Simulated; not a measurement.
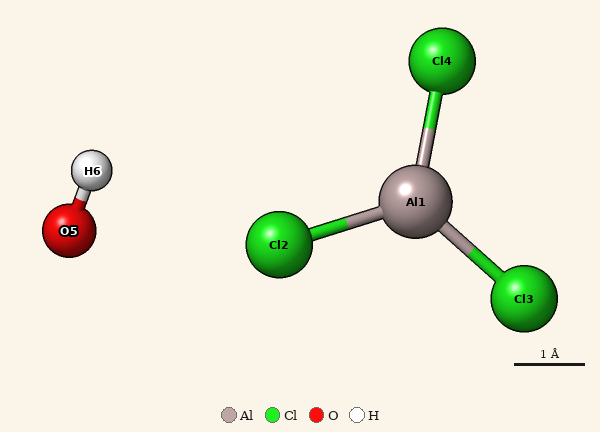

Fig. 1: The starting structure (ball-and-stick view, seen on its broad side; atoms are numbered from 1 in the order of the input). Sticks mark near contacts.

# Molecular dynamics, with input and output: AlHCl₃O (part 1 of 3)

AlHCl₃O, multiplicity 2, computed with UKS PBE/6-31G*.

It belongs to a series of runs on one base structure; here: dynamics from the highest image of the converged band. Figures and captions count atoms from 1; the log counts them from 0 in places.

Input:
```yaml
crystal:
  periodic: [false, false, false]
  atoms:
    - { symbol: Al, position_ang: [0.118614, 0.023802, -0.030666] }
    - { symbol: Cl, position_ang: [0.486368, 0.251183, 2.020516] }
    - { symbol: Cl, position_ang: [1.693807, 0.154468, -1.400701] }
    - { symbol: Cl, position_ang: [-1.833788, -0.332077, -0.698365] }
    - { symbol: O, position_ang: [-0.079714, -0.649161, 4.912079] }
    - { symbol: H, position_ang: [-0.899687, -0.249314, 4.524237] }
magnetization:
  spin_polarized: true
  initial_magnetization: 1
basis:
  gaussian: { orbitals: "6-31G*" }
hamiltonian:
  xc: pbe
md:
  timestep: 0.5
  n_steps: 200
  ensemble: nve
  temperature: 100.0
  initial_velocities: maxwell_boltzmann
  seed: 12000
```

Command:
```bash
dft run input.yaml --threads 4 --pin off --max-ram 5120MiB --backend cpu --events-out ev --progress --plain --runs-dir out
```

Output:
```
Engine: dft, aarch64-unknown-linux-gnu
Functional definition: PBE
  parameter kappa = 0.804
  parameter beta = 0.06672455060314922
  exchange = pbe_x(kappa = kappa, mu = beta*pi^2/3)
  correlation = pbe_c(beta = beta)
1064 factors; their error is unknown
mean field evaluation 1: about -46191.1072 eV, gradient 5.0e1 eV
mean field evaluation 2: about -45885.0711 eV, gradient 1.2e2 eV
mean field evaluation 4: about -46199.8788 eV, gradient 3.5e1 eV
mean field evaluation 8: about -46207.8163 eV, gradient 2.2e0 eV
mean field evaluation 16: about -46207.8123 eV, gradient 1.5e-2 eV
mean field evaluation 32: about -46207.8125 eV, gradient 2.0e-6 eV
mean field -46207.81250140 eV, -1698.1057886462 hartree, gradient 2.0e-6 eV, S^2 0.751756; 3 other end points of the search recorded, 0 dependent functions left out
the calculation of the forces begins
reference -46207.81254060 eV, -1698.1057900866 hartree; 37, 36 occupied and 56, 57 virtual orbitals, 1064 factors
md step     0: t =     0.00 fs  T =   100.0 K  F+E_penalty+E_count = -46207.81250140 eV  E_kin = 0.051704 eV  conserved = -46207.76079740 eV  (145 SCF iters)
these checks for a lower state are left out or cut short: starts, cluster_reference, orbital_swaps, neighbouring_geometries, increment
1064 factors; their error is unknown
mean field evaluation 64: about -46207.8107 eV, gradient 1.5e-5 eV
mean field -46207.81066966 eV, -1698.1057213312 hartree, gradient 1.5e-7 eV, S^2 0.751789; 0 other end points of the search recorded, 0 dependent functions left out
the calculation of the forces begins
reference -46207.81070883 eV, -1698.1057227705 hartree; 37, 36 occupied and 56, 57 virtual orbitals, 1064 factors
md step     1: t =     0.50 fs  T =    96.6 K  F+E_penalty+E_count = -46207.81066966 eV  E_kin = 0.049934 eV  conserved = -46207.76073577 eV  (84 SCF iters)
[... from here on the SCF iterations and repeated set-up lines of each step are left out, up to the last step ...]
md step     2: t =     1.00 fs  T =    88.1 K  F+E_penalty+E_count = -46207.80614995 eV  E_kin = 0.045535 eV  conserved = -46207.76061511 eV  (86 SCF iters)
md step     3: t =     1.50 fs  T =    77.9 K  F+E_penalty+E_count = -46207.80078654 eV  E_kin = 0.040300 eV  conserved = -46207.76048664 eV  (87 SCF iters)
md step     4: t =     2.00 fs  T =    70.0 K  F+E_penalty+E_count = -46207.79657872 eV  E_kin = 0.036185 eV  conserved = -46207.76039411 eV  (81 SCF iters)
md step     5: t =     2.50 fs  T =    66.9 K  F+E_penalty+E_count = -46207.79497760 eV  E_kin = 0.034612 eV  conserved = -46207.76036512 eV  (42 SCF iters)
md step     6: t =     3.00 fs  T =    69.7 K  F+E_penalty+E_count = -46207.79644093 eV  E_kin = 0.036034 eV  conserved = -46207.76040723 eV  (82 SCF iters)
md step     7: t =     3.50 fs  T =    77.0 K  F+E_penalty+E_count = -46207.80030434 eV  E_kin = 0.039796 eV  conserved = -46207.76050879 eV  (83 SCF iters)
md step     8: t =     4.00 fs  T =    85.7 K  F+E_penalty+E_count = -46207.80497297 eV  E_kin = 0.044334 eV  conserved = -46207.76063919 eV  (90 SCF iters)
md step     9: t =     4.50 fs  T =    92.2 K  F+E_penalty+E_count = -46207.80842197 eV  E_kin = 0.047670 eV  conserved = -46207.76075195 eV  (91 SCF iters)
md step    10: t =     5.00 fs  T =    93.1 K  F+E_penalty+E_count = -46207.80893666 eV  E_kin = 0.048140 eV  conserved = -46207.76079655 eV  (93 SCF iters)
md step    11: t =     5.50 fs  T =    87.3 K  F+E_penalty+E_count = -46207.80589502 eV  E_kin = 0.045155 eV  conserved = -46207.76074018 eV  (92 SCF iters)
md step    12: t =     6.00 fs  T =    76.7 K  F+E_penalty+E_count = -46207.80024166 eV  E_kin = 0.039647 eV  conserved = -46207.76059463 eV  (92 SCF iters)
md step    13: t =     6.50 fs  T =    65.4 K  F+E_penalty+E_count = -46207.79426408 eV  E_kin = 0.033837 eV  conserved = -46207.76042676 eV  (95 SCF iters)
md step    14: t =     7.00 fs  T =    58.5 K  F+E_penalty+E_count = -46207.79055710 eV  E_kin = 0.030229 eV  conserved = -46207.76032780 eV  (84 SCF iters)
md step    15: t =     7.50 fs  T =    58.6 K  F+E_penalty+E_count = -46207.79063653 eV  E_kin = 0.030280 eV  conserved = -46207.76035648 eV  (82 SCF iters)
md step    16: t =     8.00 fs  T =    64.9 K  F+E_penalty+E_count = -46207.79406448 eV  E_kin = 0.033569 eV  conserved = -46207.76049516 eV  (82 SCF iters)
md step    17: t =     8.50 fs  T =    73.6 K  F+E_penalty+E_count = -46207.79871165 eV  E_kin = 0.038048 eV  conserved = -46207.76066332 eV  (90 SCF iters)
md step    18: t =     9.00 fs  T =    79.7 K  F+E_penalty+E_count = -46207.80196422 eV  E_kin = 0.041190 eV  conserved = -46207.76077414 eV  (91 SCF iters)
md step    19: t =     9.50 fs  T =    79.8 K  F+E_penalty+E_count = -46207.80205061 eV  E_kin = 0.041267 eV  conserved = -46207.76078405 eV  (88 SCF iters)
md step    20: t =    10.00 fs  T =    73.6 K  F+E_penalty+E_count = -46207.79874171 eV  E_kin = 0.038038 eV  conserved = -46207.76070329 eV  (88 SCF iters)
md step    21: t =    10.50 fs  T =    63.2 K  F+E_penalty+E_count = -46207.79323245 eV  E_kin = 0.032657 eV  conserved = -46207.76057581 eV  (88 SCF iters)
md step    22: t =    11.00 fs  T =    52.3 K  F+E_penalty+E_count = -46207.78748229 eV  E_kin = 0.027030 eV  conserved = -46207.76045252 eV  (88 SCF iters)
md step    23: t =    11.50 fs  T =    44.6 K  F+E_penalty+E_count = -46207.78341652 eV  E_kin = 0.023043 eV  conserved = -46207.76037374 eV  (88 SCF iters)
md step    24: t =    12.00 fs  T =    42.4 K  F+E_penalty+E_count = -46207.78227591 eV  E_kin = 0.021914 eV  conserved = -46207.76036186 eV  (86 SCF iters)
md step    25: t =    12.50 fs  T =    46.1 K  F+E_penalty+E_count = -46207.78424735 eV  E_kin = 0.023827 eV  conserved = -46207.76042013 eV  (83 SCF iters)
md step    26: t =    13.00 fs  T =    53.9 K  F+E_penalty+E_count = -46207.78841156 eV  E_kin = 0.027879 eV  conserved = -46207.76053223 eV  (93 SCF iters)
md step    27: t =    13.50 fs  T =    62.6 K  F+E_penalty+E_count = -46207.79301236 eV  E_kin = 0.032349 eV  conserved = -46207.76066318 eV  (100 SCF iters)
md step    28: t =    14.00 fs  T =    68.2 K  F+E_penalty+E_count = -46207.79602488 eV  E_kin = 0.035261 eV  conserved = -46207.76076416 eV  (100 SCF iters)
md step    29: t =    14.50 fs  T =    68.0 K  F+E_penalty+E_count = -46207.79592947 eV  E_kin = 0.035143 eV  conserved = -46207.76078631 eV  (99 SCF iters)
md step    30: t =    15.00 fs  T =    61.4 K  F+E_penalty+E_count = -46207.79245723 eV  E_kin = 0.031752 eV  conserved = -46207.76070559 eV  (100 SCF iters)
md step    31: t =    15.50 fs  T =    51.0 K  F+E_penalty+E_count = -46207.78692594 eV  E_kin = 0.026379 eV  conserved = -46207.76054738 eV  (101 SCF iters)
md step    32: t =    16.00 fs  T =    41.4 K  F+E_penalty+E_count = -46207.78181184 eV  E_kin = 0.021424 eV  conserved = -46207.76038831 eV  (144 SCF iters)
md step    33: t =    16.50 fs  T =    37.2 K  F+E_penalty+E_count = -46207.77956586 eV  E_kin = 0.019248 eV  conserved = -46207.76031784 eV  (94 SCF iters)
md step    34: t =    17.00 fs  T =    40.4 K  F+E_penalty+E_count = -46207.78126628 eV  E_kin = 0.020888 eV  conserved = -46207.76037830 eV  (103 SCF iters)
md step    35: t =    17.50 fs  T =    49.2 K  F+E_penalty+E_count = -46207.78598815 eV  E_kin = 0.025455 eV  conserved = -46207.76053333 eV  (100 SCF iters)
md step    36: t =    18.00 fs  T =    59.3 K  F+E_penalty+E_count = -46207.79134441 eV  E_kin = 0.030649 eV  conserved = -46207.76069513 eV  (101 SCF iters)
md step    37: t =    18.50 fs  T =    65.8 K  F+E_penalty+E_count = -46207.79480661 eV  E_kin = 0.034023 eV  conserved = -46207.76078408 eV  (106 SCF iters)
md step    38: t =    19.00 fs  T =    66.1 K  F+E_penalty+E_count = -46207.79493110 eV  E_kin = 0.034161 eV  conserved = -46207.76077019 eV  (108 SCF iters)
md step    39: t =    19.50 fs  T =    60.3 K  F+E_penalty+E_count = -46207.79185671 eV  E_kin = 0.031182 eV  conserved = -46207.76067425 eV  (106 SCF iters)
md step    40: t =    20.00 fs  T =    51.2 K  F+E_penalty+E_count = -46207.78702075 eV  E_kin = 0.026477 eV  conserved = -46207.76054415 eV  (107 SCF iters)
md step    41: t =    20.50 fs  T =    42.6 K  F+E_penalty+E_count = -46207.78243169 eV  E_kin = 0.022002 eV  conserved = -46207.76042925 eV  (100 SCF iters)
md step    42: t =    21.00 fs  T =    37.8 K  F+E_penalty+E_count = -46207.77988752 eV  E_kin = 0.019522 eV  conserved = -46207.76036584 eV  (100 SCF iters)
md step    43: t =    21.50 fs  T =    38.7 K  F+E_penalty+E_count = -46207.78038649 eV  E_kin = 0.020015 eV  conserved = -46207.76037192 eV  (101 SCF iters)
md step    44: t =    22.00 fs  T =    45.2 K  F+E_penalty+E_count = -46207.78383239 eV  E_kin = 0.023387 eV  conserved = -46207.76044585 eV  (94 SCF iters)
md step    45: t =    22.50 fs  T =    55.1 K  F+E_penalty+E_count = -46207.78906042 eV  E_kin = 0.028494 eV  conserved = -46207.76056649 eV  (100 SCF iters)
md step    46: t =    23.00 fs  T =    64.8 K  F+E_penalty+E_count = -46207.79418241 eV  E_kin = 0.033487 eV  conserved = -46207.76069539 eV  (101 SCF iters)
md step    47: t =    23.50 fs  T =    70.5 K  F+E_penalty+E_count = -46207.79721523 eV  E_kin = 0.036433 eV  conserved = -46207.76078178 eV  (102 SCF iters)
md step    48: t =    24.00 fs  T =    69.8 K  F+E_penalty+E_count = -46207.79687597 eV  E_kin = 0.036096 eV  conserved = -46207.76078026 eV  (102 SCF iters)
md step    49: t =    24.50 fs  T =    63.0 K  F+E_penalty+E_count = -46207.79326640 eV  E_kin = 0.032590 eV  conserved = -46207.76067682 eV  (102 SCF iters)
md step    50: t =    25.00 fs  T =    53.3 K  F+E_penalty+E_count = -46207.78805012 eV  E_kin = 0.027540 eV  conserved = -46207.76051033 eV  (101 SCF iters)
md step    51: t =    25.50 fs  T =    45.4 K  F+E_penalty+E_count = -46207.78382189 eV  E_kin = 0.023457 eV  conserved = -46207.76036512 eV  (95 SCF iters)
md step    52: t =    26.00 fs  T =    43.5 K  F+E_penalty+E_count = -46207.78281277 eV  E_kin = 0.022488 eV  conserved = -46207.76032491 eV  (89 SCF iters)
md step    53: t =    26.50 fs  T =    48.8 K  F+E_penalty+E_count = -46207.78563770 eV  E_kin = 0.025224 eV  conserved = -46207.76041384 eV  (89 SCF iters)
md step    54: t =    27.00 fs  T =    58.7 K  F+E_penalty+E_count = -46207.79093437 eV  E_kin = 0.030356 eV  conserved = -46207.76057883 eV  (89 SCF iters)
md step    55: t =    27.50 fs  T =    68.5 K  F+E_penalty+E_count = -46207.79615392 eV  E_kin = 0.035425 eV  conserved = -46207.76072873 eV  (54 SCF iters)
md step    56: t =    28.00 fs  T =    73.8 K  F+E_penalty+E_count = -46207.79893885 eV  E_kin = 0.038145 eV  conserved = -46207.76079354 eV  (94 SCF iters)
md step    57: t =    28.50 fs  T =    72.4 K  F+E_penalty+E_count = -46207.79821155 eV  E_kin = 0.037455 eV  conserved = -46207.76075654 eV  (95 SCF iters)
md step    58: t =    29.00 fs  T =    65.4 K  F+E_penalty+E_count = -46207.79447074 eV  E_kin = 0.033823 eV  conserved = -46207.76064748 eV  (111 SCF iters)
md step    59: t =    29.50 fs  T =    55.8 K  F+E_penalty+E_count = -46207.78936551 eV  E_kin = 0.028849 eV  conserved = -46207.76051664 eV  (119 SCF iters)
md step    60: t =    30.00 fs  T =    47.4 K  F+E_penalty+E_count = -46207.78492432 eV  E_kin = 0.024513 eV  conserved = -46207.76041093 eV  (143 SCF iters)
md step    61: t =    30.50 fs  T =    43.4 K  F+E_penalty+E_count = -46207.78280481 eV  E_kin = 0.022442 eV  conserved = -46207.76036289 eV  (137 SCF iters)
md step    62: t =    31.00 fs  T =    45.2 K  F+E_penalty+E_count = -46207.78376808 eV  E_kin = 0.023383 eV  conserved = -46207.76038527 eV  (125 SCF iters)
md step    63: t =    31.50 fs  T =    52.2 K  F+E_penalty+E_count = -46207.78746111 eV  E_kin = 0.026989 eV  conserved = -46207.76047231 eV  (90 SCF iters)
md step    64: t =    32.00 fs  T =    61.7 K  F+E_penalty+E_count = -46207.79251679 eV  E_kin = 0.031918 eV  conserved = -46207.76059851 eV  (83 SCF iters)
md step    65: t =    32.50 fs  T =    70.1 K  F+E_penalty+E_count = -46207.79697029 eV  E_kin = 0.036249 eV  conserved = -46207.76072147 eV  (93 SCF iters)
md step    66: t =    33.00 fs  T =    73.8 K  F+E_penalty+E_count = -46207.79894182 eV  E_kin = 0.038152 eV  conserved = -46207.76079004 eV  (94 SCF iters)
md step    67: t =    33.50 fs  T =    70.9 K  F+E_penalty+E_count = -46207.79743437 eV  E_kin = 0.036671 eV  conserved = -46207.76076373 eV  (94 SCF iters)
md step    68: t =    34.00 fs  T =    62.5 K  F+E_penalty+E_count = -46207.79293561 eV  E_kin = 0.032296 eV  conserved = -46207.76063962 eV  (44 SCF iters)
md step    69: t =    34.50 fs  T =    52.1 K  F+E_penalty+E_count = -46207.78742185 eV  E_kin = 0.026952 eV  conserved = -46207.76046937 eV  (94 SCF iters)
md step    70: t =    35.00 fs  T =    44.9 K  F+E_penalty+E_count = -46207.78353752 eV  E_kin = 0.023195 eV  conserved = -46207.76034248 eV  (81 SCF iters)
md step    71: t =    35.50 fs  T =    44.3 K  F+E_penalty+E_count = -46207.78323152 eV  E_kin = 0.022899 eV  conserved = -46207.76033295 eV  (81 SCF iters)
md step    72: t =    36.00 fs  T =    50.7 K  F+E_penalty+E_count = -46207.78664992 eV  E_kin = 0.026203 eV  conserved = -46207.76044666 eV  (90 SCF iters)
md step    73: t =    36.50 fs  T =    60.8 K  F+E_penalty+E_count = -46207.79205116 eV  E_kin = 0.031435 eV  conserved = -46207.76061613 eV  (51 SCF iters)
md step    74: t =    37.00 fs  T =    69.7 K  F+E_penalty+E_count = -46207.79680884 eV  E_kin = 0.036058 eV  conserved = -46207.76075051 eV  (100 SCF iters)
md step    75: t =    37.50 fs  T =    73.5 K  F+E_penalty+E_count = -46207.79879335 eV  E_kin = 0.038002 eV  conserved = -46207.76079099 eV  (116 SCF iters)
md step    76: t =    38.00 fs  T =    70.7 K  F+E_penalty+E_count = -46207.79729819 eV  E_kin = 0.036565 eV  conserved = -46207.76073352 eV  (105 SCF iters)
md step    77: t =    38.50 fs  T =    62.9 K  F+E_penalty+E_count = -46207.79314457 eV  E_kin = 0.032530 eV  conserved = -46207.76061486 eV  (83 SCF iters)
md step    78: t =    39.00 fs  T =    53.5 K  F+E_penalty+E_count = -46207.78813929 eV  E_kin = 0.027653 eV  conserved = -46207.76048614 eV  (93 SCF iters)
md step    79: t =    39.50 fs  T =    46.2 K  F+E_penalty+E_count = -46207.78428214 eV  E_kin = 0.023890 eV  conserved = -46207.76039175 eV  (89 SCF iters)
md step    80: t =    40.00 fs  T =    43.9 K  F+E_penalty+E_count = -46207.78305510 eV  E_kin = 0.022696 eV  conserved = -46207.76035958 eV  (88 SCF iters)
md step    81: t =    40.50 fs  T =    47.5 K  F+E_penalty+E_count = -46207.78496569 eV  E_kin = 0.024567 eV  conserved = -46207.76039842 eV  (82 SCF iters)
md step    82: t =    41.00 fs  T =    55.9 K  F+E_penalty+E_count = -46207.78940145 eV  E_kin = 0.028904 eV  conserved = -46207.76049765 eV  (43 SCF iters)
md step    83: t =    41.50 fs  T =    66.1 K  F+E_penalty+E_count = -46207.79480530 eV  E_kin = 0.034178 eV  conserved = -46207.76062771 eV  (51 SCF iters)
md step    84: t =    42.00 fs  T =    74.3 K  F+E_penalty+E_count = -46207.79915913 eV  E_kin = 0.038416 eV  conserved = -46207.76074284 eV  (51 SCF iters)
md step    85: t =    42.50 fs  T =    77.2 K  F+E_penalty+E_count = -46207.80071280 eV  E_kin = 0.039920 eV  conserved = -46207.76079258 eV  (51 SCF iters)
md step    86: t =    43.00 fs  T =    73.5 K  F+E_penalty+E_count = -46207.79876850 eV  E_kin = 0.038026 eV  conserved = -46207.76074249 eV  (51 SCF iters)
md step    87: t =    43.50 fs  T =    64.9 K  F+E_penalty+E_count = -46207.79418021 eV  E_kin = 0.033579 eV  conserved = -46207.76060170 eV  (51 SCF iters)
md step    88: t =    44.00 fs  T =    55.6 K  F+E_penalty+E_count = -46207.78917295 eV  E_kin = 0.028739 eV  conserved = -46207.76043357 eV  (78 SCF iters)
md step    89: t =    44.50 fs  T =    50.3 K  F+E_penalty+E_count = -46207.78634973 eV  E_kin = 0.026020 eV  conserved = -46207.76032956 eV  (82 SCF iters)
md step    90: t =    45.00 fs  T =    52.1 K  F+E_penalty+E_count = -46207.78730557 eV  E_kin = 0.026954 eV  conserved = -46207.76035143 eV  (84 SCF iters)
md step    91: t =    45.50 fs  T =    60.4 K  F+E_penalty+E_count = -46207.79170546 eV  E_kin = 0.031219 eV  conserved = -46207.76048609 eV  (91 SCF iters)
md step    92: t =    46.00 fs  T =    71.2 K  F+E_penalty+E_count = -46207.79747902 eV  E_kin = 0.036824 eV  conserved = -46207.76065552 eV  (96 SCF iters)
md step    93: t =    46.50 fs  T =    79.7 K  F+E_penalty+E_count = -46207.80198966 eV  E_kin = 0.041218 eV  conserved = -46207.76077191 eV  (99 SCF iters)
md step    94: t =    47.00 fs  T =    82.4 K  F+E_penalty+E_count = -46207.80337550 eV  E_kin = 0.042587 eV  conserved = -46207.76078861 eV  (105 SCF iters)
md step    95: t =    47.50 fs  T =    78.5 K  F+E_penalty+E_count = -46207.80129612 eV  E_kin = 0.040583 eV  conserved = -46207.76071301 eV  (125 SCF iters)
md step    96: t =    48.00 fs  T =    70.2 K  F+E_penalty+E_count = -46207.79685926 eV  E_kin = 0.036271 eV  conserved = -46207.76058793 eV  (108 SCF iters)
md step    97: t =    48.50 fs  T =    61.0 K  F+E_penalty+E_count = -46207.79198369 eV  E_kin = 0.031520 eV  conserved = -46207.76046392 eV  (106 SCF iters)
md step    98: t =    49.00 fs  T =    54.6 K  F+E_penalty+E_count = -46207.78860306 eV  E_kin = 0.028221 eV  conserved = -46207.76038216 eV  (134 SCF iters)
md step    99: t =    49.50 fs  T =    53.5 K  F+E_penalty+E_count = -46207.78800299 eV  E_kin = 0.027637 eV  conserved = -46207.76036631 eV  (101 SCF iters)
md step   100: t =    50.00 fs  T =    58.0 K  F+E_penalty+E_count = -46207.79043358 eV  E_kin = 0.030013 eV  conserved = -46207.76042079 eV  (101 SCF iters)
md step   101: t =    50.50 fs  T =    66.7 K  F+E_penalty+E_count = -46207.79503749 eV  E_kin = 0.034507 eV  conserved = -46207.76053036 eV  (100 SCF iters)
md step   102: t =    51.00 fs  T =    76.3 K  F+E_penalty+E_count = -46207.80009895 eV  E_kin = 0.039438 eV  conserved = -46207.76066138 eV  (106 SCF iters)
md step   103: t =    51.50 fs  T =    82.8 K  F+E_penalty+E_count = -46207.80359284 eV  E_kin = 0.042827 eV  conserved = -46207.76076571 eV  (106 SCF iters)
md step   104: t =    52.00 fs  T =    83.5 K  F+E_penalty+E_count = -46207.80394868 eV  E_kin = 0.043155 eV  conserved = -46207.76079405 eV  (105 SCF iters)
md step   105: t =    52.50 fs  T =    77.5 K  F+E_penalty+E_count = -46207.80080544 eV  E_kin = 0.040086 eV  conserved = -46207.76071989 eV  (105 SCF iters)
```

Timing: the PBE/6-31G* dynamics run behind this (6 atoms in its input) took 17 min (wall time) on 4 threads of Arm Neoverse V1, with a peak memory of 0.22 GiB. The host was shared, so the time is rough. The program was a development build.
